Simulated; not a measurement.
# Lu2Ge3: from a guess to a relaxed structure, part 3 of 4

Aim: relax a trial structure of Lu2Ge3 and see where it ends.

DFT PBE, scalar-relativistic, plane waves, PAW. The steps go on from the part before.

## (4) Relaxation on the finer mesh

The end of the coarse run is made exact in the group found at a tolerance of 0.06 Å and reduced to its primitive cell.

File input.yaml:

```yaml
crystal:
  lattice:
    - [5.1245431217, 0.0, 0.0]
    - [-2.5622715609, 4.4379845262, 0.0]
    - [0.0, 0.0, 7.2741942649]
  atoms:
    - { symbol: Lu, position: [0.3333333333, 0.6666666667, 0.0] }
    - { symbol: Lu, position: [0.6666666667, 0.3333333333, 0.0] }
    - { symbol: Ge, position: [0.0, 0.0, 0.6689239696] }
    - { symbol: Ge, position: [0.0, 0.0, 0.3310760304] }
    - { symbol: Ge, position: [0.0, 0.0, 0.0] }
basis:
  ecutwfc: 420
kpoints:
  mp_grid: { grid: [12, 12, 6] }
hamiltonian:
  xc: pbe
scf:
  occupations: { method: gaussian, width: 0.1 }
output:
  forces: true
  stress: true
  eigenvalues: true
  write_density: true
  write_potential: true
  elf: true
  volumetric_format: npy
relax:
  adjacent_minimum: "off"
  f_tol: 0.01
  max_steps: 80
  cell: { stress_tol: 0.05 }
```

Started as:

```
$ dft run input.yaml --threads 1 --pin off --max-ram 2560MiB --backend cpu --events-out ev --progress --plain --runs-dir out
```

The log of the run:

```text
Warning: RAYON_NUM_THREADS=1 ignored (pool sized by the plan → 1); use --threads N
Engine: dft, aarch64-unknown-linux-gnu
Pseudopotentials: kind: paw
Pseudopotential: Lu, paw, valence charge 25, recommended cutoff 420 eV (normal), Lu.paw
Pseudopotential: Ge, paw, valence charge 14, recommended cutoff 420 eV (normal), Ge.paw
Functional definition: PBE
  parameter kappa = 0.804
  parameter beta = 0.06672455060314922
  exchange = pbe_x(kappa = kappa, mu = beta*pi^2/3)
  correlation = pbe_c(beta = beta)
Crystal: 5 atoms, lattice volume = 165.434 Å³
Basis set: ecut = 420 eV, 3247 PW (Γ), exchange–correlation on 72×72×100 points (8 copies of the dense FFT grid, shifted against one another)
Bands: 56, of which v1, the nominal top of the filled ones, is band 46 counted from 1 (45 counted from 0)
Symmetry: 24 space group operations
Space group: P6/mmm (ITA 191), of the structure as read, at distance tolerance 5.5e-5 Å
k-points: 76 of 864
Non-local potential: Lu, projectors of the file, l = 0: 3, l = 1: 2, l = 2: 2, l = 3: 3
Non-local potential: Ge, projectors of the file, l = 0: 2, l = 1: 2, l = 2: 3, l = 3: 1
PAW form: soft (Blöchl's): semilocal exchange-correlation on the pseudo side does not see the compensation charge
PAW one-centre angular grid: Lu, 590 points (default); XC on 64 Gauss nodes
PAW one-centre angular grid: Ge, 590 points (default); XC on 64 Gauss nodes
Initial density: superposition of atomic densities (neutral atoms: chi_scale 0, normalization atom), corrected by the library's trained network
Initial wavefunctions: pseudopotential atomic-orbital guess
Functional: x = pbe(κ = 0.804, μ = 0.2195149727645171), c = pbe(β = 0.06672455060314922)
SCF iter   1: F=—  HF=-42346.606477 eV  |F-HF|=—  |Δ(HF+E_count)|=         —  Δρ=6.31e-3  dr2=4.17e-1  ethr=1.77e-3  ⟨swp⟩=7.1  Hψ=17708  notcnv=0
preconditioner: auto → LDOS  [metal: Δε(μ)=0.023 eV  Ē_g=16.809 eV  σ=0.100 eV  W_gap=0.13  n_scr=40 (ndim 8)  ℏωp=27.1 eV  f_vac=0.218  D(μ)=3.14/eV (n_scr^D=22)  β→1.0]
SCF iter   2: F=—  HF=-42346.560985 eV  |F-HF|=—  |Δ(HF+E_count)|=   4.55e-2  Δρ=3.37e-3  dr2=6.99e-2  ethr=4.53e-4  ⟨swp⟩=3.5  Hψ=9331  notcnv=0  defer=221
SCF iter   3: F=—  HF=-42346.550676 eV  |F-HF|=—  |Δ(HF+E_count)|=   1.03e-2  Δρ=1.45e-3  dr2=6.23e-3  ethr=7.60e-5  ⟨swp⟩=2.1  Hψ=7458  notcnv=0  defer=221
SCF iter   4: F=—  HF=-42346.548213 eV  |F-HF|=—  |Δ(HF+E_count)|=   2.46e-3  Δρ=6.04e-4  dr2=5.59e-4  ethr=6.77e-6  ⟨swp⟩=3.0  Hψ=9641  notcnv=0  defer=219
SCF iter   5: F=—  HF=-42346.547885 eV  |F-HF|=—  |Δ(HF+E_count)|=   3.28e-4  Δρ=2.07e-4  dr2=4.54e-5  ethr=6.08e-7  ⟨swp⟩=2.9  Hψ=8346  notcnv=0  defer=219
SCF iter   6: F=—  HF=-42346.547890 eV  |F-HF|=—  |Δ(HF+E_count)|=   4.78e-6  Δρ=5.84e-5  dr2=4.49e-6  ethr=4.94e-8  ⟨swp⟩=2.4  Hψ=7756  notcnv=0  defer=219
SCF iter   7: F=—  HF=-42346.547894 eV  |F-HF|=—  |Δ(HF+E_count)|=   3.87e-6  Δρ=1.97e-5  dr2=5.28e-7  ethr=4.88e-9  ⟨swp⟩=2.3  Hψ=7705  notcnv=0  defer=219
SCF iter   8: F=-42346.547894 eV  HF=-42346.547894 eV  |F-HF|=2.17e-8  |Δ(HF+E_count)|=   1.05e-7  Δρ=3.59e-6  dr2=4.31e-8  ethr=1.09e-10  ⟨swp⟩=20.1  Hψ=53063  notcnv=0
SCF 1 converged in 8 iterations: F = -42346.547894 eV  dr2 = 4.31e-8
relax step   1: F+E_penalty+E_count = -42346.54789380 eV  Δ(F+E_penalty+E_count) = +0.000e0 eV  max|allowed force component| = 5.437e-2 eV/Å  Δτ_max = 0.0000 Å  P = +0.349 GPa  Ω = 165.434 Å³  (8 SCF iters, dr2 threshold 1.00e-7 eV, accepted)
Crystal: 5 atoms, lattice volume = 166.610 Å³
Basis set: ecut = 420 eV, 3283 PW (Γ), exchange–correlation on 72×72×100 points (8 copies of the dense FFT grid, shifted against one another)
Initial density: handed on by an earlier stage of this run
Initial wavefunctions: those handed on with the density
iter 1 solved again at ethr=2.45e-6 eV; its pass at ethr=3.10e-3 eV (dr2=2.25e-3 eV) is discarded
SCF iter   1: F=—  HF=-42346.551524 eV  |F-HF|=—  |Δ(HF+E_count)|=         —  Δρ=5.39e-4  dr2=2.26e-3  ethr=2.45e-6  ⟨swp⟩=3.0  Hψ=23735  notcnv=0
preconditioner: auto → LDOS  [metal: Δε(μ)=0.024 eV  Ē_g=16.808 eV  σ=0.100 eV  W_gap=0.13  n_scr=40 (ndim 8)  ℏωp=27.0 eV  f_vac=0.218  D(μ)=2.69/eV (n_scr^D=20)  β→1.0]
SCF iter   2: F=—  HF=-42346.551263 eV  |F-HF|=—  |Δ(HF+E_count)|=   2.61e-4  Δρ=2.90e-4  dr2=5.58e-4  ethr=2.45e-6  ⟨swp⟩=2.1  Hψ=5232  notcnv=0
SCF iter   3: F=—  HF=-42346.551186 eV  |F-HF|=—  |Δ(HF+E_count)|=   7.62e-5  Δρ=7.40e-5  dr2=2.88e-5  ethr=6.07e-7  ⟨swp⟩=2.0  Hψ=6389  notcnv=0
SCF iter   4: F=—  HF=-42346.551148 eV  |F-HF|=—  |Δ(HF+E_count)|=   3.85e-5  Δρ=7.64e-5  dr2=7.23e-6  ethr=3.13e-8  ⟨swp⟩=3.1  Hψ=10197  notcnv=0
SCF iter   5: F=—  HF=-42346.551141 eV  |F-HF|=—  |Δ(HF+E_count)|=   7.24e-6  Δρ=1.67e-5  dr2=8.33e-7  ethr=7.86e-9  ⟨swp⟩=3.0  Hψ=9916  notcnv=0
SCF iter   6: F=-42346.551141 eV  HF=-42346.551141 eV  |F-HF|=1.00e-8  |Δ(HF+E_count)|=   2.47e-7  Δρ=5.21e-6  dr2=7.95e-8  ethr=5.43e-10  ⟨swp⟩=14.9  Hψ=48384  notcnv=0
SCF 2 converged in 6 iterations: F = -42346.551141 eV  dr2 = 7.95e-8
  Residual-converged pass: ⟨swp⟩=1.0  Hψ=4561  notcnv=0  max |occ|·‖R‖ = 7.1e-9 eV (tolerance 1.0e-8 eV)  dr2=7.95e-8  dr2_onsite=3.53e-8  max |Δocc| = 4.3e-11
relax step   2: F+E_penalty+E_count = -42346.55114098 eV  Δ(F+E_penalty+E_count) = -3.247e-3 eV  max|allowed force component| = 4.518e-2 eV/Å  Δτ_max = 0.0033 Å  P = +0.051 GPa  Ω = 166.610 Å³  energy of the carried Pulay correction = -2.048e-4 eV  (6 SCF iters, dr2 threshold 5.00e-7 eV, accepted)
Crystal: 5 atoms, lattice volume = 166.845 Å³
iter 1 solved again at ethr=1.03e-7 eV; its pass at ethr=3.10e-3 eV (dr2=9.49e-5 eV) is discarded
SCF iter   1: F=—  HF=-42346.551475 eV  |F-HF|=—  |Δ(HF+E_count)|=         —  Δρ=2.11e-4  dr2=9.93e-5  ethr=1.03e-7  ⟨swp⟩=3.0  Hψ=23383  notcnv=0
preconditioner: auto → LDOS  [metal: Δε(μ)=0.010 eV  Ē_g=16.806 eV  σ=0.100 eV  W_gap=0.05  n_scr=40 (ndim 8)  ℏωp=27.0 eV  f_vac=0.218  D(μ)=2.71/eV (n_scr^D=20)  β→1.0]
SCF iter   2: F=—  HF=-42346.551421 eV  |F-HF|=—  |Δ(HF+E_count)|=   5.37e-5  Δρ=1.05e-4  dr2=4.45e-5  ethr=1.03e-7  ⟨swp⟩=2.0  Hψ=7158  notcnv=0
SCF iter   3: F=—  HF=-42346.551413 eV  |F-HF|=—  |Δ(HF+E_count)|=   8.39e-6  Δρ=3.45e-5  dr2=4.36e-6  ethr=4.84e-8  ⟨swp⟩=2.0  Hψ=7302  notcnv=0
SCF iter   4: F=—  HF=-42346.551412 eV  |F-HF|=—  |Δ(HF+E_count)|=   4.84e-7  Δρ=2.29e-5  dr2=7.58e-7  ethr=4.74e-9  ⟨swp⟩=3.0  Hψ=10554  notcnv=0
SCF iter   5: F=-42346.551412 eV  HF=-42346.551412 eV  |F-HF|=1.55e-8  |Δ(HF+E_count)|=   6.06e-7  Δρ=5.60e-6  dr2=8.29e-8  ethr=1.39e-10  ⟨swp⟩=12.2  Hψ=48771  notcnv=0
SCF 3 converged in 5 iterations: F = -42346.551412 eV  dr2 = 8.29e-8
relax step   3: F+E_penalty+E_count = -42346.55141156 eV  Δ(F+E_penalty+E_count) = -2.706e-4 eV  max|allowed force component| = 1.244e-2 eV/Å  Δτ_max = 0.0033 Å  P = -0.003 GPa  Ω = 166.845 Å³  energy of the carried Pulay correction = -2.455e-4 eV  (5 SCF iters, dr2 threshold 1.28e-7 eV, accepted)
Crystal: 5 atoms, lattice volume = 166.831 Å³
iter 1 solved again at ethr=1.09e-8 eV; its pass at ethr=3.10e-3 eV (dr2=1.01e-5 eV) is discarded
SCF iter   1: F=—  HF=-42346.551473 eV  |F-HF|=—  |Δ(HF+E_count)|=         —  Δρ=6.53e-5  dr2=1.03e-5  ethr=1.09e-8  ⟨swp⟩=3.1  Hψ=20407  notcnv=0
preconditioner: auto → LDOS  [metal: Δε(μ)=0.010 eV  Ē_g=16.806 eV  σ=0.100 eV  W_gap=0.06  n_scr=40 (ndim 8)  ℏωp=27.0 eV  f_vac=0.218  D(μ)=2.71/eV (n_scr^D=20)  β→1.0]
SCF iter   2: F=—  HF=-42346.551428 eV  |F-HF|=—  |Δ(HF+E_count)|=   4.47e-5  Δρ=2.19e-5  dr2=8.38e-7  ethr=1.09e-8  ⟨swp⟩=2.0  Hψ=7166  notcnv=0
SCF iter   3: F=—  HF=-42346.551428 eV  |F-HF|=—  |Δ(HF+E_count)|=   2.59e-7  Δρ=7.80e-6  dr2=2.35e-7  ethr=9.11e-10  ⟨swp⟩=2.8  Hψ=9014  notcnv=0
SCF iter   4: F=—  HF=-42346.551428 eV  |F-HF|=—  |Δ(HF+E_count)|=   5.62e-8  Δρ=3.14e-6  dr2=1.52e-8  ethr=2.56e-10  ⟨swp⟩=2.2  Hψ=7395  notcnv=0
SCF iter   5: F=—  HF=-42346.551428 eV  |F-HF|=—  |Δ(HF+E_count)|=   1.13e-9  Δρ=1.82e-6  dr2=5.93e-9  ethr=1.05e-11  ⟨swp⟩=13.0  Hψ=41506  notcnv=0
SCF iter   6: F=-42346.551428 eV  HF=-42346.551428 eV  |F-HF|=5.24e-10  |Δ(HF+E_count)|=   2.21e-9  Δρ=5.65e-7  dr2=7.58e-10  ethr=6.44e-12  ⟨swp⟩=9.8  Hψ=33889  notcnv=0
SCF 4 converged in 6 iterations: F = -42346.551428 eV  dr2 = 7.58e-10
relax step   4: F+E_penalty+E_count = -42346.55142827 eV  Δ(F+E_penalty+E_count) = -1.670e-5 eV  max|allowed force component| = 1.057e-3 eV/Å  Δτ_max = 0.0012 Å  P = +0.001 GPa  Ω = 166.831 Å³  energy of the carried Pulay correction = -2.432e-4 eV  (6 SCF iters, dr2 threshold 9.67e-9 eV, accepted)
Initial wavefunctions: pseudopotential atomic-orbital guess (no wavefunctions were taken with the density)
iter 1 solved again at ethr=5.19e-7 eV; its pass at ethr=3.10e-3 eV (dr2=4.77e-4 eV) is discarded
SCF iter   1: F=—  HF=-42346.545125 eV  |F-HF|=—  |Δ(HF+E_count)|=         —  Δρ=2.96e-4  dr2=1.56e-5  ethr=5.19e-7  ⟨swp⟩=4.1  Hψ=33077  notcnv=0
preconditioner: auto → LDOS  [metal: Δε(μ)=0.010 eV  Ē_g=16.807 eV  σ=0.100 eV  W_gap=0.06  n_scr=40 (ndim 8)  ℏωp=27.0 eV  f_vac=0.218  D(μ)=2.71/eV (n_scr^D=20)  β→1.0]
SCF iter   2: F=—  HF=-42346.551671 eV  |F-HF|=—  |Δ(HF+E_count)|=   6.55e-3  Δρ=3.02e-5  dr2=1.34e-5  ethr=1.69e-8  ⟨swp⟩=3.0  Hψ=8538  notcnv=0
SCF iter   3: F=—  HF=-42346.551631 eV  |F-HF|=—  |Δ(HF+E_count)|=   4.06e-5  Δρ=2.63e-5  dr2=1.98e-6  ethr=1.46e-8  ⟨swp⟩=2.0  Hψ=4758  notcnv=0
SCF iter   4: F=—  HF=-42346.551672 eV  |F-HF|=—  |Δ(HF+E_count)|=   4.10e-5  Δρ=1.22e-5  dr2=5.17e-7  ethr=2.15e-9  ⟨swp⟩=2.0  Hψ=6160  notcnv=0
SCF iter   5: F=—  HF=-42346.551671 eV  |F-HF|=—  |Δ(HF+E_count)|=   1.01e-6  Δρ=9.81e-6  dr2=1.59e-7  ethr=5.62e-10  ⟨swp⟩=3.0  Hψ=8163  notcnv=0
SCF iter   6: F=—  HF=-42346.551674 eV  |F-HF|=—  |Δ(HF+E_count)|=   3.73e-6  Δρ=1.77e-6  dr2=6.40e-9  ethr=1.72e-10  ⟨swp⟩=2.7  Hψ=7985  notcnv=0
SCF iter   7: F=—  HF=-42346.551674 eV  |F-HF|=—  |Δ(HF+E_count)|=   5.24e-8  Δρ=3.94e-7  dr2=2.67e-10  ethr=6.95e-12  ⟨swp⟩=2.3  Hψ=7900  notcnv=0
SCF iter   8: F=—  HF=-42346.551674 eV  |F-HF|=—  |Δ(HF+E_count)|=  7.79e-10  Δρ=1.65e-7  dr2=9.95e-11  ethr=1.00e-12  ⟨swp⟩=9.4  Hψ=30885  notcnv=0
SCF iter   9: F=-42346.551674 eV  HF=-42346.551674 eV  |F-HF|=2.18e-11  |Δ(HF+E_count)|=  4.37e-11  Δρ=5.14e-8  dr2=9.52e-12  ethr=1.00e-12  ⟨swp⟩=7.9  Hψ=26891  notcnv=0
SCF 5 converged in 9 iterations: F = -42346.551674 eV  dr2 = 9.52e-12
relax step   5: F+E_penalty+E_count = -42346.55167437 eV  Δ(F+E_penalty+E_count) = -2.461e-4 eV  max|allowed force component| = 9.907e-4 eV/Å  Δτ_max = 0.0000 Å  P = +0.002 GPa  Ω = 166.831 Å³  stress off target by 1.94e-3 GPa  SCF on the basis re-selected at this cell (its energy is not comparable with the rows above)  (9 SCF iters)
basis re-selected at this cell: Δ(F+E_penalty+E_count) = -2.461e-4 eV, ΔP = +0.001 GPa vs the last step (what re-selecting the basis moved, of the pressure what is left beyond the Pulay correction that the steps carried, after the strain that the cell walked since its last selection, with what the two solves' SCF thresholds leave and, on support functions, any second-order correction that the steps lacked; it is no measure of the basis error at this ecutwfc). This SCF's stress stands 1.94e-3 GPa from its target on what of the cell is left free (relax.cell.stress_tol is 5.00e-2 GPa) and its largest allowed force component is 9.91e-4 eV/Å (relax.f_tol is 1.00e-2 eV/Å): within both
SCF converged after 9 iterations
Free energy (F): -42346.551674 eV
Harris-Foulkes:  -42346.551674 eV  (|F-HF|=2.18e-11)
Internal energy: -42346.538135 eV  (E = F + TS)
E sigma→0 (E₀):  -42346.544904 eV
Entropy (-TS):   -0.013540 eV (-2.708 meV/atom)
Fermi energy:    7.278187 eV
--- Per-component energies (eV) ---
  E_band       = -852.135099
  E_kinetic    = 1167.563031
  E_local      = -27581.387052  (includes V_loc(G=0)·N_el)
  E_nonlocal   = 2403.877064
  E_hartree    = 12044.004637
  E_xc         = -660.204817
  E_vxc        = -706.310556  (∫ρ·V_xc dr)
  E_paw        = -20802.527874  (= ΣΔE_a)
  E_vpaw       = -223.888288  (= ΣTr[D̂ρ^β])
  E_aug_tail   = 0.001140  (compensation charges beyond the density's cutoff)
  E_ewald      = -8917.864262
  E_smearing   = -0.013540  (= −TS)
  E_closure    = 0.000000  (closes the sum)
  Σ components = -42346.551674   (vs F -42346.551674, Δ=0.00e0)
--- Forces (eV/Å), atoms counted from 1 ---
  atom   1  Lu     0.00000000     0.00000000     0.00000000
  atom   2  Lu    -0.00000000    -0.00000000     0.00000000
  atom   3  Ge    -0.00000000     0.00000000    -0.00099072
  atom   4  Ge     0.00000000     0.00000000     0.00099072
  atom   5  Ge     0.00000000     0.00000000     0.00000000
  max |Σ_I F_I| component: 4.63e-18 eV/Å
--- Stress (GPa, compression-positive) ---
        0.001545       0.000000       0.000000
        0.000000       0.001545       0.000000
        0.000000       0.000000       0.001944
  P = ⅓ Tr σ = 0.0017 GPa (0.017 kbar)
--- Band table (eV; the first three rows and the last of 76) ---
  k-point 0: bands = ["-49.5072", "-49.4019", "-20.5103", "-20.5103", "-20.2935", "-20.1122", "-19.8219", "-19.8219", "-17.6121", "-17.3735", "-17.3735", "-17.3569", "-17.3569", "-17.3219", "-17.3219", "-17.3123", "-17.3123", "-17.2780", "-17.2248", "-17.2105", "-17.2105", "-17.1961", "-17.1961", "-3.5301", "-0.5266", "-0.3682", "1.6736", "1.6911", "1.7185", "1.7245", "1.7245", "1.7500", "1.7500", "1.7699", "1.7699", "1.7700", "1.7700", "1.7835", "1.8452", "1.8549", "4.2442", "4.2442", "6.4321", "7.0906", "7.9637", "7.9637", "8.0223", "8.0223", "8.0758", "8.0758", "8.1157", "8.7885", "8.7885", "10.2015", "10.2746", "10.4365"]
  k-point 1: bands = ["-49.5072", "-49.4019", "-20.5103", "-20.5103", "-20.2935", "-20.1122", "-19.8219", "-19.8219", "-17.5978", "-17.3899", "-17.3899", "-17.3360", "-17.3360", "-17.3342", "-17.3218", "-17.3218", "-17.3124", "-17.3124", "-17.2150", "-17.2150", "-17.1961", "-17.1961", "-17.1829", "-3.4786", "-1.2460", "0.5210", "1.6741", "1.6911", "1.7210", "1.7245", "1.7245", "1.7500", "1.7500", "1.7699", "1.7699", "1.7700", "1.7700", "1.7835", "1.8452", "1.8549", "4.2647", "4.2647", "5.9689", "6.5191", "7.3829", "7.3829", "8.0673", "8.0673", "8.7148", "8.7369", "8.7369", "8.7929", "8.7929", "9.9492", "10.2967", "11.0727"]
  k-point 2: bands = ["-49.5072", "-49.4019", "-20.5103", "-20.5103", "-20.2935", "-20.1122", "-19.8219", "-19.8219", "-17.5567", "-17.4148", "-17.4047", "-17.4047", "-17.3215", "-17.3215", "-17.3127", "-17.3127", "-17.3098", "-17.3098", "-17.2264", "-17.2264", "-17.1961", "-17.1961", "-17.1435", "-3.3511", "-1.8221", "1.5480", "1.6804", "1.6911", "1.7245", "1.7245", "1.7500", "1.7500", "1.7697", "1.7697", "1.7700", "1.7700", "1.7835", "1.7902", "1.8452", "1.8549", "4.3084", "4.3084", "4.5411", "6.5520", "6.9721", "6.9721", "8.0508", "8.0508", "8.8011", "8.8011", "9.0567", "9.5277", "9.5277", "9.5529", "10.3428", "11.5287"]
  k-point 75: bands = ["-49.4548", "-49.4548", "-20.6079", "-20.2034", "-20.2034", "-20.1718", "-20.1718", "-19.7162", "-17.5002", "-17.4830", "-17.4097", "-17.4097", "-17.3212", "-17.3212", "-17.3130", "-17.3130", "-17.2968", "-17.2968", "-17.2340", "-17.2340", "-17.2058", "-17.2058", "-17.1269", "-2.7587", "-1.9395", "1.6962", "1.7166", "1.7224", "1.7224", "1.7252", "1.7252", "1.7379", "1.7379", "1.7853", "1.7853", "1.7884", "1.7884", "1.7894", "1.8082", "2.9758", "3.4241", "3.7179", "3.7179", "5.5654", "5.5654", "7.5995", "7.5995", "7.8039", "8.3045", "8.3045", "8.5054", "9.5415", "9.5415", "11.2156", "11.2156", "12.3841"]
--- Relaxed structure (4 steps of the walk, 4 accepted, 1 SCFs on fresh bases) ---
  F+E_penalty+E_count = -42346.55167437 eV   max|allowed force component| = 9.907e-4 eV/Å   (the final SCF, on the basis selected at the relaxed cell)
  cell:  # Å, volume = 166.8314 Å³
    - [5.12783006082563, 2.8886016534477328e-11, 0.0]
    - [-2.563915030437831, 4.440831098950056, 0.0]
    - [0.0, 0.0, 7.32621761949319]
  atoms:
    - { symbol: Lu, position: [0.3333333333333333, 0.6666666666666666, 0.0] }
    - { symbol: Lu, position: [0.6666666666666667, 0.33333333333333326, 0.0] }
    - { symbol: Ge, position: [1.2762784457609951e-35, -1.5188774917158726e-35, 0.6699877576740133] }
    - { symbol: Ge, position: [-4.361092238724385e-35, -1.5188774916792033e-35, 0.3300122423259866] }
    - { symbol: Ge, position: [9.518482687235434e-36, 6.509474964399102e-36, 0.0] }
```

Wall time 9.6 min (1 thread of Arm Neoverse N1, shared host); peak memory 0.76 GiB.

Relaxation path:

```
step  E - E(step 1) (eV/cell)  largest force component (eV/Å)  pressure (GPa)  volume (Å³)
   1                   0.0000                          0.0544            0.35       165.43
   2                  -0.0032                          0.0452            0.05       166.61
   3                  -0.0035                          0.0124            0.00       166.84
   4                  -0.0035                          0.0011            0.00       166.83
   5                  -0.0038                          0.0010            0.00       166.83
```

Step 1 is the start. Step 5 repeats the geometry before it on a plane-wave basis chosen anew for that cell, so its energy need not be comparable with the rows above.

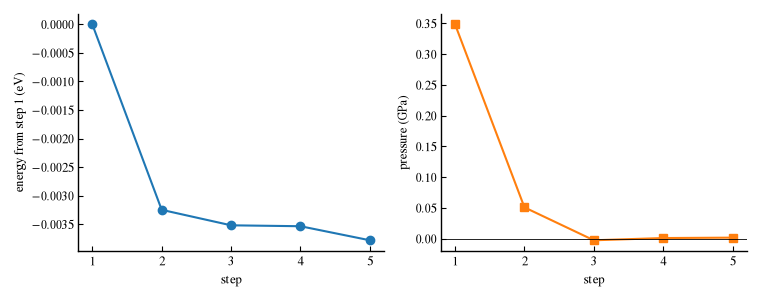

Energy and pressure along the relaxation.

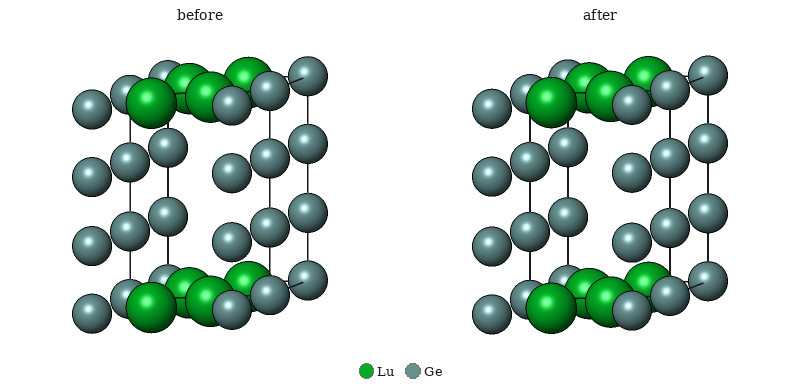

The structure before (left) and after (right) the relaxation, drawn at the same scale. The change is too small to see at this scale.

|  | before | after | change |
| --- | --- | --- | --- |
| a (Å) | 5.125 | 5.128 | +0.1 % |
| b (Å) | 5.125 | 5.128 | +0.1 % |
| c (Å) | 7.274 | 7.326 | +0.7 % |
| volume (Å³/atom) | 33.09 | 33.37 | +0.8 % |
| shortest distance (Å) | 2.408 | 2.418 | +0.4 % |
| space group (0.01 Å) | P6/mmm | P6/mmm | same |

The run keeps the 24 symmetry operations of the start, so it could not have lowered the symmetry.

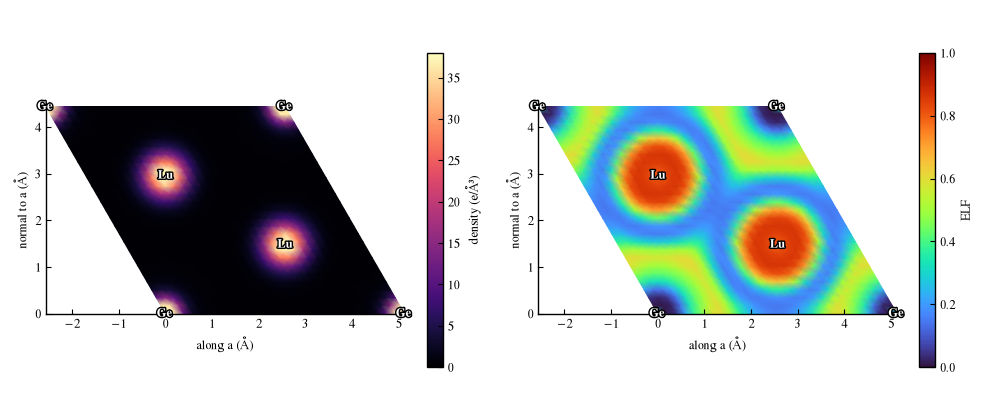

Density (left) and ELF (right) in a lattice plane of the grid's cell (edges 5.13 and 5.13 Å, at 0.000 of the third edge), which holds Lu and Ge. Only atoms in the plane are labelled; the density scale stops at 38.02 e/Å³. Both are smooth fields of the valence electrons: close to the nuclei they are not physical.

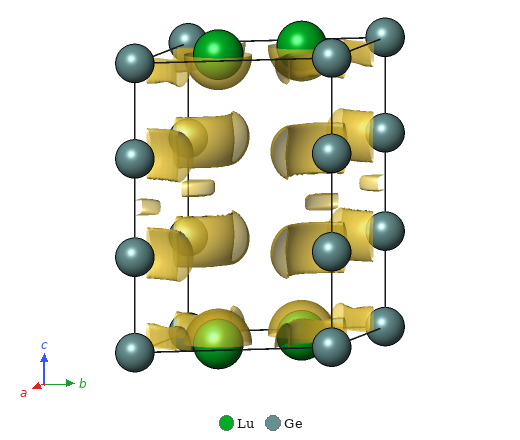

Surface of ELF = 0.54, drawn in one cell.

Outside the cores ELF peaks at 0.61 beside Ge, off the lines to its neighbours, 1.4 Å from Ge; 0.60 on the Ge–Lu line, 1.3 Å from Ge; 0.59 on the Ge–Ge line, 1.1 Å from Ge.

[end of part 3 of 4]
